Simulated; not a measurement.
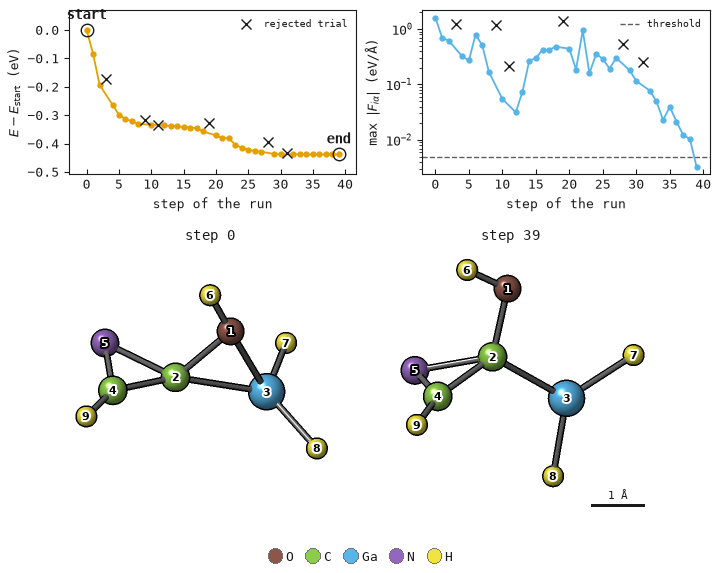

First and last geometry of a relaxation of C2H4GaNO, with the history of the run. A ball-and-stick model, seen at a tilt.

The start comes from GFN2-xTB.

Theory: RKS PBE0-D4/def2-TZVP. Settings: force threshold 0.005 eV/Å; at most 150 steps.

What do the curves and the structures tell?

Answer. It converged. The atom that moves furthest after the best rigid fit is H8 (1.69 Å). By element the largest moves are H 1.69 Å, O 0.92 Å, N 0.56 Å, C 0.55 Å, Ga 0.13 Å. Some distances before and after: O1–Ga3 2.066 → 2.838 Å, O1–C2 1.503 → 1.391 Å, C2–N5 1.488 → 1.543 Å, C4–H9 1.065 → 1.086 Å. Among the angles between lasting bonds that change: O1–C2–Ga3 71.2° → 114.0°, Ga3–C2–C4 161.6° → 124.9°, Ga3–C2–N5 144.3° → 117.4°. After 33 accepted moves (39 points after the start) the energy has fallen by 0.438 eV. Largest force component: 1.6 eV/Å at the start, 0.0033 eV/Å at the end. The line search rejected the trial steps at points 3, 9, 11, 19, 28, 31 of the run, counted from 0. The run took 2.2 min on 4 threads of Arm Neoverse V1, on a shared host.
